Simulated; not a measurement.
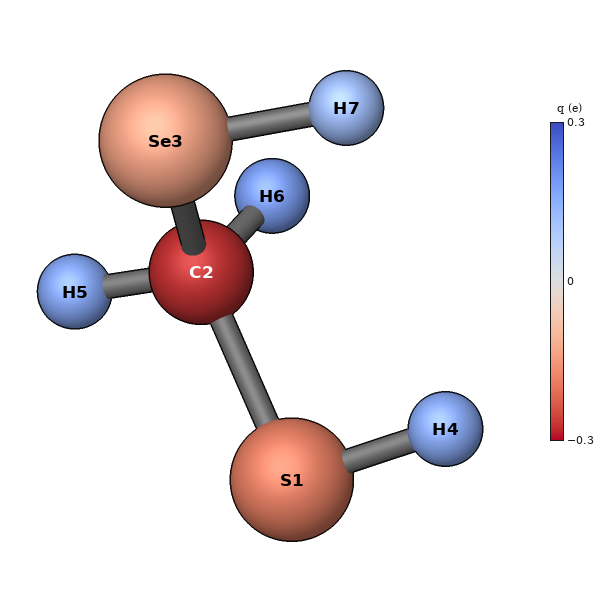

Atoms are coloured by their Mulliken charges. Computed geometry: PBE0-D4/def2-TZVP optimisation. No frequency run is at hand to confirm it as a minimum. Level of theory: RKS PBE0-D4/def2-TZVP.

Which atom carries the highest charge (most positive or least negative)?

Answer. H6 (0.17 e).

And the lowest?

Answer. C2 (−0.27 e).

Give the Mulliken charges atom by atom.

```
atom  value (e)
  S1      −0.18
  C2      −0.27
 Se3      −0.13
  H4       0.15
  H5       0.15
  H6       0.17
  H7       0.11
```

Mulliken values depend strongly on the basis set and can even reverse the polarity of a bond.

Time and hardware: a run of the PBE0-D4/def2-TZVP relaxation behind this (7 atoms in its input) took 38 s (wall time) on 2 threads of Intel Xeon Platinum 8259CL. The host was shared, so the time is rough. The program was a development build.
